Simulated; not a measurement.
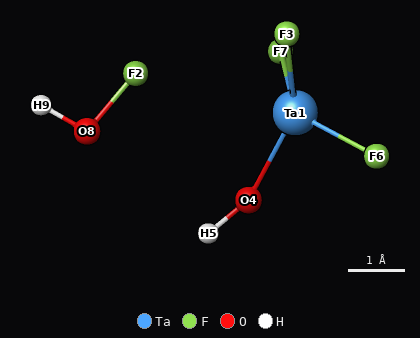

The starting structure (ball-and-stick view, seen at a tilt; atoms are numbered from 1 in the order of the input). Sticks mark near contacts.

**Run report: TaH2O2F4, molecular dynamics (part 1 of 4)**

- system: TaH2O2F4, multiplicity 2
- method: UHF/def2-SVP

It belongs to a series of runs on one base structure; here: dynamics from the highest image of the converged band. Figures and captions count atoms from 1; the log counts them from 0 in places.

Output
```
Engine: dft, aarch64-unknown-linux-gnu
Functional definition: HF
  exchange = exact_x
  correlation = 0
1296 factors; integrals over basis functions are off by at most 2.7e-4 eV
mean field evaluation 1: about -16444.4599 eV, gradient 4.6e1 eV
mean field evaluation 2: about -16444.4660 eV, gradient 4.6e1 eV
mean field evaluation 4: about -16454.0592 eV, gradient 3.9e0 eV
mean field evaluation 8: about -16454.4339 eV, gradient 1.4e-1 eV
mean field evaluation 16: about -16453.3319 eV, gradient 5.4e0 eV
mean field evaluation 32: about -16452.2556 eV, gradient 2.7e0 eV
mean field -16454.43218031 eV, -604.6892294115 hartree, gradient 2.0e-5 eV, S^2 0.752912; 0 other end points of the search recorded, 0 dependent functions left out
the calculation of the forces begins
reference -16454.43218031 eV, -604.6892294115 hartree; 34, 33 occupied and 92, 93 virtual orbitals, 1296 factors
md step     0: t =     0.00 fs  T =   100.0 K  F+E_penalty+E_count = -16454.43218031 eV  E_kin = 0.090482 eV  conserved = -16454.34169831 eV  (93 SCF iters)
these checks for a lower state are left out or cut short: starts, cluster_reference, orbital_swaps, neighbouring_geometries, increment
1296 factors; integrals over basis functions are off by at most 2.8e-4 eV
mean field -16454.42971984 eV, -604.6891389909 hartree, gradient 3.8e-5 eV, S^2 0.752914; 0 other end points of the search recorded, 0 dependent functions left out
the calculation of the forces begins
reference -16454.42971984 eV, -604.6891389909 hartree; 34, 33 occupied and 92, 93 virtual orbitals, 1296 factors
md step     1: t =     0.50 fs  T =    97.4 K  F+E_penalty+E_count = -16454.42971984 eV  E_kin = 0.088124 eV  conserved = -16454.34159587 eV  (41 SCF iters)
[... from here on the SCF iterations and repeated set-up lines of each step are left out, up to the last step ...]
md step     2: t =     1.00 fs  T =    91.1 K  F+E_penalty+E_count = -16454.42380779 eV  E_kin = 0.082425 eV  conserved = -16454.34138326 eV  (41 SCF iters)
md step     3: t =     1.50 fs  T =    84.6 K  F+E_penalty+E_count = -16454.41769507 eV  E_kin = 0.076513 eV  conserved = -16454.34118246 eV  (42 SCF iters)
md step     4: t =     2.00 fs  T =    81.1 K  F+E_penalty+E_count = -16454.41448968 eV  E_kin = 0.073395 eV  conserved = -16454.34109499 eV  (43 SCF iters)
md step     5: t =     2.50 fs  T =    82.2 K  F+E_penalty+E_count = -16454.41555401 eV  E_kin = 0.074392 eV  conserved = -16454.34116174 eV  (43 SCF iters)
md step     6: t =     3.00 fs  T =    86.8 K  F+E_penalty+E_count = -16454.41984977 eV  E_kin = 0.078499 eV  conserved = -16454.34135039 eV  (42 SCF iters)
md step     7: t =     3.50 fs  T =    91.6 K  F+E_penalty+E_count = -16454.42445472 eV  E_kin = 0.082889 eV  conserved = -16454.34156541 eV  (42 SCF iters)
md step     8: t =     4.00 fs  T =    93.3 K  F+E_penalty+E_count = -16454.42607639 eV  E_kin = 0.084392 eV  conserved = -16454.34168421 eV  (41 SCF iters)
md step     9: t =     4.50 fs  T =    89.9 K  F+E_penalty+E_count = -16454.42295130 eV  E_kin = 0.081329 eV  conserved = -16454.34162191 eV  (41 SCF iters)
md step    10: t =     5.00 fs  T =    82.6 K  F+E_penalty+E_count = -16454.41610916 eV  E_kin = 0.074710 eV  conserved = -16454.34139882 eV  (41 SCF iters)
md step    11: t =     5.50 fs  T =    75.0 K  F+E_penalty+E_count = -16454.40900251 eV  E_kin = 0.067850 eV  conserved = -16454.34115294 eV  (43 SCF iters)
md step    12: t =     6.00 fs  T =    71.1 K  F+E_penalty+E_count = -16454.40538408 eV  E_kin = 0.064329 eV  conserved = -16454.34105464 eV  (43 SCF iters)
md step    13: t =     6.50 fs  T =    72.5 K  F+E_penalty+E_count = -16454.40674751 eV  E_kin = 0.065574 eV  conserved = -16454.34117331 eV  (43 SCF iters)
md step    14: t =     7.00 fs  T =    77.2 K  F+E_penalty+E_count = -16454.41129284 eV  E_kin = 0.069873 eV  conserved = -16454.34141969 eV  (42 SCF iters)
md step    15: t =     7.50 fs  T =    81.4 K  F+E_penalty+E_count = -16454.41525232 eV  E_kin = 0.073629 eV  conserved = -16454.34162310 eV  (43 SCF iters)
md step    16: t =     8.00 fs  T =    81.6 K  F+E_penalty+E_count = -16454.41546358 eV  E_kin = 0.073802 eV  conserved = -16454.34166136 eV  (42 SCF iters)
md step    17: t =     8.50 fs  T =    77.1 K  F+E_penalty+E_count = -16454.41126399 eV  E_kin = 0.069735 eV  conserved = -16454.34152919 eV  (41 SCF iters)
md step    18: t =     9.00 fs  T =    70.0 K  F+E_penalty+E_count = -16454.40462940 eV  E_kin = 0.063313 eV  conserved = -16454.34131604 eV  (43 SCF iters)
md step    19: t =     9.50 fs  T =    63.8 K  F+E_penalty+E_count = -16454.39883118 eV  E_kin = 0.057691 eV  conserved = -16454.34113983 eV  (42 SCF iters)
md step    20: t =    10.00 fs  T =    61.4 K  F+E_penalty+E_count = -16454.39660144 eV  E_kin = 0.055513 eV  conserved = -16454.34108821 eV  (43 SCF iters)
md step    21: t =    10.50 fs  T =    63.6 K  F+E_penalty+E_count = -16454.39874483 eV  E_kin = 0.057559 eV  conserved = -16454.34118562 eV  (42 SCF iters)
md step    22: t =    11.00 fs  T =    68.9 K  F+E_penalty+E_count = -16454.40374908 eV  E_kin = 0.062364 eV  conserved = -16454.34138510 eV  (43 SCF iters)
md step    23: t =    11.50 fs  T =    74.0 K  F+E_penalty+E_count = -16454.40853590 eV  E_kin = 0.066953 eV  conserved = -16454.34158313 eV  (40 SCF iters)
md step    24: t =    12.00 fs  T =    75.6 K  F+E_penalty+E_count = -16454.41008970 eV  E_kin = 0.068426 eV  conserved = -16454.34166322 eV  (41 SCF iters)
md step    25: t =    12.50 fs  T =    72.6 K  F+E_penalty+E_count = -16454.40724874 eV  E_kin = 0.065685 eV  conserved = -16454.34156349 eV  (41 SCF iters)
md step    26: t =    13.00 fs  T =    66.6 K  F+E_penalty+E_count = -16454.40160601 eV  E_kin = 0.060272 eV  conserved = -16454.34133423 eV  (39 SCF iters)
md step    27: t =    13.50 fs  T =    61.4 K  F+E_penalty+E_count = -16454.39669326 eV  E_kin = 0.055568 eV  conserved = -16454.34112496 eV  (42 SCF iters)
md step    28: t =    14.00 fs  T =    60.4 K  F+E_penalty+E_count = -16454.39570111 eV  E_kin = 0.054619 eV  conserved = -16454.34108226 eV  (43 SCF iters)
md step    29: t =    14.50 fs  T =    64.2 K  F+E_penalty+E_count = -16454.39927980 eV  E_kin = 0.058046 eV  conserved = -16454.34123358 eV  (43 SCF iters)
md step    30: t =    15.00 fs  T =    70.4 K  F+E_penalty+E_count = -16454.40512470 eV  E_kin = 0.063657 eV  conserved = -16454.34146800 eV  (42 SCF iters)
md step    31: t =    15.50 fs  T =    75.2 K  F+E_penalty+E_count = -16454.40963135 eV  E_kin = 0.068002 eV  conserved = -16454.34162965 eV  (42 SCF iters)
md step    32: t =    16.00 fs  T =    75.9 K  F+E_penalty+E_count = -16454.41026212 eV  E_kin = 0.068634 eV  conserved = -16454.34162859 eV  (40 SCF iters)
md step    33: t =    16.50 fs  T =    72.4 K  F+E_penalty+E_count = -16454.40695921 eV  E_kin = 0.065477 eV  conserved = -16454.34148258 eV  (42 SCF iters)
md step    34: t =    17.00 fs  T =    67.0 K  F+E_penalty+E_count = -16454.40192275 eV  E_kin = 0.060638 eV  conserved = -16454.34128452 eV  (43 SCF iters)
md step    35: t =    17.50 fs  T =    63.1 K  F+E_penalty+E_count = -16454.39819796 eV  E_kin = 0.057056 eV  conserved = -16454.34114177 eV  (42 SCF iters)
md step    36: t =    18.00 fs  T =    62.9 K  F+E_penalty+E_count = -16454.39799751 eV  E_kin = 0.056872 eV  conserved = -16454.34112589 eV  (42 SCF iters)
md step    37: t =    18.50 fs  T =    66.7 K  F+E_penalty+E_count = -16454.40156981 eV  E_kin = 0.060325 eV  conserved = -16454.34124520 eV  (42 SCF iters)
md step    38: t =    19.00 fs  T =    72.5 K  F+E_penalty+E_count = -16454.40706979 eV  E_kin = 0.065629 eV  conserved = -16454.34144062 eV  (42 SCF iters)
md step    39: t =    19.50 fs  T =    77.2 K  F+E_penalty+E_count = -16454.41149812 eV  E_kin = 0.069892 eV  conserved = -16454.34160645 eV  (41 SCF iters)
md step    40: t =    20.00 fs  T =    78.1 K  F+E_penalty+E_count = -16454.41235117 eV  E_kin = 0.070711 eV  conserved = -16454.34164060 eV  (41 SCF iters)
md step    41: t =    20.50 fs  T =    74.8 K  F+E_penalty+E_count = -16454.40917494 eV  E_kin = 0.067664 eV  conserved = -16454.34151081 eV  (41 SCF iters)
md step    42: t =    21.00 fs  T =    69.3 K  F+E_penalty+E_count = -16454.40401117 eV  E_kin = 0.062717 eV  conserved = -16454.34129376 eV  (41 SCF iters)
md step    43: t =    21.50 fs  T =    65.3 K  F+E_penalty+E_count = -16454.40019500 eV  E_kin = 0.059059 eV  conserved = -16454.34113571 eV  (119 SCF iters)
md step    44: t =    22.00 fs  T =    65.2 K  F+E_penalty+E_count = -16454.40013932 eV  E_kin = 0.058994 eV  conserved = -16454.34114530 eV  (42 SCF iters)
md step    45: t =    22.50 fs  T =    69.0 K  F+E_penalty+E_count = -16454.40370210 eV  E_kin = 0.062393 eV  conserved = -16454.34130934 eV  (42 SCF iters)
md step    46: t =    23.00 fs  T =    73.9 K  F+E_penalty+E_count = -16454.40837349 eV  E_kin = 0.066863 eV  conserved = -16454.34151038 eV  (43 SCF iters)
md step    47: t =    23.50 fs  T =    76.7 K  F+E_penalty+E_count = -16454.41104057 eV  E_kin = 0.069420 eV  conserved = -16454.34162055 eV  (41 SCF iters)
md step    48: t =    24.00 fs  T =    75.6 K  F+E_penalty+E_count = -16454.40994792 eV  E_kin = 0.068364 eV  conserved = -16454.34158398 eV  (41 SCF iters)
md step    49: t =    24.50 fs  T =    70.9 K  F+E_penalty+E_count = -16454.40559533 eV  E_kin = 0.064161 eV  conserved = -16454.34143454 eV  (41 SCF iters)
md step    50: t =    25.00 fs  T =    65.2 K  F+E_penalty+E_count = -16454.40025066 eV  E_kin = 0.058989 eV  conserved = -16454.34126127 eV  (42 SCF iters)
md step    51: t =    25.50 fs  T =    61.3 K  F+E_penalty+E_count = -16454.39658136 eV  E_kin = 0.055425 eV  conserved = -16454.34115643 eV  (42 SCF iters)
md step    52: t =    26.00 fs  T =    60.8 K  F+E_penalty+E_count = -16454.39621029 eV  E_kin = 0.055037 eV  conserved = -16454.34117343 eV  (43 SCF iters)
md step    53: t =    26.50 fs  T =    63.6 K  F+E_penalty+E_count = -16454.39887587 eV  E_kin = 0.057572 eV  conserved = -16454.34130428 eV  (42 SCF iters)
md step    54: t =    27.00 fs  T =    67.5 K  F+E_penalty+E_count = -16454.40256478 eV  E_kin = 0.061085 eV  conserved = -16454.34148006 eV  (43 SCF iters)
md step    55: t =    27.50 fs  T =    69.6 K  F+E_penalty+E_count = -16454.40459771 eV  E_kin = 0.062998 eV  conserved = -16454.34159939 eV  (43 SCF iters)
md step    56: t =    28.00 fs  T =    68.1 K  F+E_penalty+E_count = -16454.40319635 eV  E_kin = 0.061613 eV  conserved = -16454.34158338 eV  (41 SCF iters)
md step    57: t =    28.50 fs  T =    63.2 K  F+E_penalty+E_count = -16454.39866243 eV  E_kin = 0.057227 eV  conserved = -16454.34143543 eV  (42 SCF iters)
md step    58: t =    29.00 fs  T =    57.5 K  F+E_penalty+E_count = -16454.39329407 eV  E_kin = 0.052042 eV  conserved = -16454.34125177 eV  (42 SCF iters)
md step    59: t =    29.50 fs  T =    53.9 K  F+E_penalty+E_count = -16454.38990759 eV  E_kin = 0.048749 eV  conserved = -16454.34115812 eV  (42 SCF iters)
md step    60: t =    30.00 fs  T =    53.9 K  F+E_penalty+E_count = -16454.38994110 eV  E_kin = 0.048728 eV  conserved = -16454.34121321 eV  (43 SCF iters)
md step    61: t =    30.50 fs  T =    56.6 K  F+E_penalty+E_count = -16454.39256200 eV  E_kin = 0.051193 eV  conserved = -16454.34136902 eV  (42 SCF iters)
md step    62: t =    31.00 fs  T =    59.5 K  F+E_penalty+E_count = -16454.39537377 eV  E_kin = 0.053856 eV  conserved = -16454.34151824 eV  (41 SCF iters)
md step    63: t =    31.50 fs  T =    60.2 K  F+E_penalty+E_count = -16454.39604740 eV  E_kin = 0.054475 eV  conserved = -16454.34157195 eV  (40 SCF iters)
md step    64: t =    32.00 fs  T =    57.7 K  F+E_penalty+E_count = -16454.39370099 eV  E_kin = 0.052193 eV  conserved = -16454.34150796 eV  (40 SCF iters)
md step    65: t =    32.50 fs  T =    52.9 K  F+E_penalty+E_count = -16454.38927574 eV  E_kin = 0.047906 eV  conserved = -16454.34136959 eV  (40 SCF iters)
md step    66: t =    33.00 fs  T =    48.2 K  F+E_penalty+E_count = -16454.38488460 eV  E_kin = 0.043650 eV  conserved = -16454.34123451 eV  (41 SCF iters)
md step    67: t =    33.50 fs  T =    45.8 K  F+E_penalty+E_count = -16454.38260681 eV  E_kin = 0.041432 eV  conserved = -16454.34117460 eV  (41 SCF iters)
md step    68: t =    34.00 fs  T =    46.6 K  F+E_penalty+E_count = -16454.38336416 eV  E_kin = 0.042142 eV  conserved = -16454.34122228 eV  (41 SCF iters)
md step    69: t =    34.50 fs  T =    49.8 K  F+E_penalty+E_count = -16454.38641949 eV  E_kin = 0.045066 eV  conserved = -16454.34135328 eV  (41 SCF iters)
md step    70: t =    35.00 fs  T =    53.4 K  F+E_penalty+E_count = -16454.38976758 eV  E_kin = 0.048274 eV  conserved = -16454.34149344 eV  (41 SCF iters)
md step    71: t =    35.50 fs  T =    55.0 K  F+E_penalty+E_count = -16454.39129061 eV  E_kin = 0.049735 eV  conserved = -16454.34155531 eV  (40 SCF iters)
md step    72: t =    36.00 fs  T =    53.7 K  F+E_penalty+E_count = -16454.39008943 eV  E_kin = 0.048594 eV  conserved = -16454.34149496 eV  (40 SCF iters)
md step    73: t =    36.50 fs  T =    50.6 K  F+E_penalty+E_count = -16454.38712376 eV  E_kin = 0.045771 eV  conserved = -16454.34135228 eV  (40 SCF iters)
md step    74: t =    37.00 fs  T =    47.9 K  F+E_penalty+E_count = -16454.38458630 eV  E_kin = 0.043357 eV  conserved = -16454.34122933 eV  (41 SCF iters)
md step    75: t =    37.50 fs  T =    47.7 K  F+E_penalty+E_count = -16454.38436321 eV  E_kin = 0.043152 eV  conserved = -16454.34121074 eV  (41 SCF iters)
md step    76: t =    38.00 fs  T =    50.2 K  F+E_penalty+E_count = -16454.38675817 eV  E_kin = 0.045459 eV  conserved = -16454.34129880 eV  (40 SCF iters)
md step    77: t =    38.50 fs  T =    54.2 K  F+E_penalty+E_count = -16454.39043374 eV  E_kin = 0.049009 eV  conserved = -16454.34142460 eV  (43 SCF iters)
md step    78: t =    39.00 fs  T =    57.4 K  F+E_penalty+E_count = -16454.39343608 eV  E_kin = 0.051927 eV  conserved = -16454.34150940 eV  (40 SCF iters)
md step    79: t =    39.50 fs  T =    58.5 K  F+E_penalty+E_count = -16454.39441199 eV  E_kin = 0.052900 eV  conserved = -16454.34151186 eV  (41 SCF iters)
md step    80: t =    40.00 fs  T =    57.3 K  F+E_penalty+E_count = -16454.39327881 eV  E_kin = 0.051840 eV  conserved = -16454.34143848 eV  (42 SCF iters)
md step    81: t =    40.50 fs  T =    55.1 K  F+E_penalty+E_count = -16454.39114325 eV  E_kin = 0.049811 eV  conserved = -16454.34133209 eV  (42 SCF iters)
md step    82: t =    41.00 fs  T =    53.5 K  F+E_penalty+E_count = -16454.38963477 eV  E_kin = 0.048384 eV  conserved = -16454.34125072 eV  (40 SCF iters)
md step    83: t =    41.50 fs  T =    53.9 K  F+E_penalty+E_count = -16454.38999680 eV  E_kin = 0.048756 eV  conserved = -16454.34124102 eV  (41 SCF iters)
md step    84: t =    42.00 fs  T =    56.4 K  F+E_penalty+E_count = -16454.39236579 eV  E_kin = 0.051053 eV  conserved = -16454.34131301 eV  (41 SCF iters)
md step    85: t =    42.50 fs  T =    59.9 K  F+E_penalty+E_count = -16454.39563126 eV  E_kin = 0.054203 eV  conserved = -16454.34142864 eV  (41 SCF iters)
md step    86: t =    43.00 fs  T =    62.5 K  F+E_penalty+E_count = -16454.39803887 eV  E_kin = 0.056522 eV  conserved = -16454.34151647 eV  (41 SCF iters)
md step    87: t =    43.50 fs  T =    62.7 K  F+E_penalty+E_count = -16454.39828644 eV  E_kin = 0.056772 eV  conserved = -16454.34151493 eV  (41 SCF iters)
md step    88: t =    44.00 fs  T =    60.8 K  F+E_penalty+E_count = -16454.39643897 eV  E_kin = 0.055016 eV  conserved = -16454.34142248 eV  (41 SCF iters)
md step    89: t =    44.50 fs  T =    58.2 K  F+E_penalty+E_count = -16454.39392459 eV  E_kin = 0.052616 eV  conserved = -16454.34130898 eV  (40 SCF iters)
md step    90: t =    45.00 fs  T =    56.6 K  F+E_penalty+E_count = -16454.39247832 eV  E_kin = 0.051217 eV  conserved = -16454.34126131 eV  (41 SCF iters)
md step    91: t =    45.50 fs  T =    57.0 K  F+E_penalty+E_count = -16454.39284730 eV  E_kin = 0.051540 eV  conserved = -16454.34130752 eV  (42 SCF iters)
md step    92: t =    46.00 fs  T =    58.5 K  F+E_penalty+E_count = -16454.39435611 eV  E_kin = 0.052956 eV  conserved = -16454.34140012 eV  (42 SCF iters)
md step    93: t =    46.50 fs  T =    59.8 K  F+E_penalty+E_count = -16454.39558776 eV  E_kin = 0.054118 eV  conserved = -16454.34147003 eV  (42 SCF iters)
md step    94: t =    47.00 fs  T =    59.6 K  F+E_penalty+E_count = -16454.39542510 eV  E_kin = 0.053944 eV  conserved = -16454.34148124 eV  (42 SCF iters)
md step    95: t =    47.50 fs  T =    57.7 K  F+E_penalty+E_count = -16454.39364014 eV  E_kin = 0.052202 eV  conserved = -16454.34143820 eV  (42 SCF iters)
md step    96: t =    48.00 fs  T =    54.7 K  F+E_penalty+E_count = -16454.39086410 eV  E_kin = 0.049497 eV  conserved = -16454.34136683 eV  (40 SCF iters)
md step    97: t =    48.50 fs  T =    51.8 K  F+E_penalty+E_count = -16454.38818799 eV  E_kin = 0.046887 eV  conserved = -16454.34130082 eV  (42 SCF iters)
md step    98: t =    49.00 fs  T =    50.1 K  F+E_penalty+E_count = -16454.38661974 eV  E_kin = 0.045346 eV  conserved = -16454.34127378 eV  (39 SCF iters)
md step    99: t =    49.50 fs  T =    50.0 K  F+E_penalty+E_count = -16454.38655537 eV  E_kin = 0.045250 eV  conserved = -16454.34130543 eV  (42 SCF iters)
md step   100: t =    50.00 fs  T =    51.0 K  F+E_penalty+E_count = -16454.38748979 eV  E_kin = 0.046105 eV  conserved = -16454.34138444 eV  (42 SCF iters)
md step   101: t =    50.50 fs  T =    51.7 K  F+E_penalty+E_count = -16454.38821729 eV  E_kin = 0.046753 eV  conserved = -16454.34146420 eV  (84 SCF iters)
md step   102: t =    51.00 fs  T =    50.9 K  F+E_penalty+E_count = -16454.38755965 eV  E_kin = 0.046074 eV  conserved = -16454.34148578 eV  (42 SCF iters)
md step   103: t =    51.50 fs  T =    48.4 K  F+E_penalty+E_count = -16454.38524650 eV  E_kin = 0.043822 eV  conserved = -16454.34142404 eV  (41 SCF iters)
md step   104: t =    52.00 fs  T =    45.2 K  F+E_penalty+E_count = -16454.38225841 eV  E_kin = 0.040938 eV  conserved = -16454.34132089 eV  (42 SCF iters)
md step   105: t =    52.50 fs  T =    43.0 K  F+E_penalty+E_count = -16454.38017302 eV  E_kin = 0.038912 eV  conserved = -16454.34126097 eV  (41 SCF iters)
md step   106: t =    53.00 fs  T =    42.7 K  F+E_penalty+E_count = -16454.37990715 eV  E_kin = 0.038612 eV  conserved = -16454.34129527 eV  (42 SCF iters)
md step   107: t =    53.50 fs  T =    43.7 K  F+E_penalty+E_count = -16454.38096692 eV  E_kin = 0.039576 eV  conserved = -16454.34139052 eV  (42 SCF iters)
md step   108: t =    54.00 fs  T =    44.7 K  F+E_penalty+E_count = -16454.38192414 eV  E_kin = 0.040458 eV  conserved = -16454.34146568 eV  (42 SCF iters)
md step   109: t =    54.50 fs  T =    44.4 K  F+E_penalty+E_count = -16454.38160624 eV  E_kin = 0.040136 eV  conserved = -16454.34147031 eV  (42 SCF iters)
md step   110: t =    55.00 fs  T =    42.5 K  F+E_penalty+E_count = -16454.37987691 eV  E_kin = 0.038461 eV  conserved = -16454.34141594 eV  (42 SCF iters)
md step   111: t =    55.50 fs  T =    40.0 K  F+E_penalty+E_count = -16454.37751497 eV  E_kin = 0.036170 eV  conserved = -16454.34134539 eV  (42 SCF iters)
md step   112: t =    56.00 fs  T =    37.9 K  F+E_penalty+E_count = -16454.37558743 eV  E_kin = 0.034293 eV  conserved = -16454.34129441 eV  (42 SCF iters)
md step   113: t =    56.50 fs  T =    37.1 K  F+E_penalty+E_count = -16454.37487877 eV  E_kin = 0.033597 eV  conserved = -16454.34128139 eV  (43 SCF iters)
```

Timing: the run behind this (9 atoms in its input) took 7.6 min on 4 threads of Arm Neoverse V1, with a peak memory of 0.42 GiB. Launch command: `dft run input.yaml --threads 4 --pin off --max-ram 5120MiB --backend cpu --events-out ev --progress --plain --runs-dir out`. The host was shared, so the time is rough. The program was a development build.
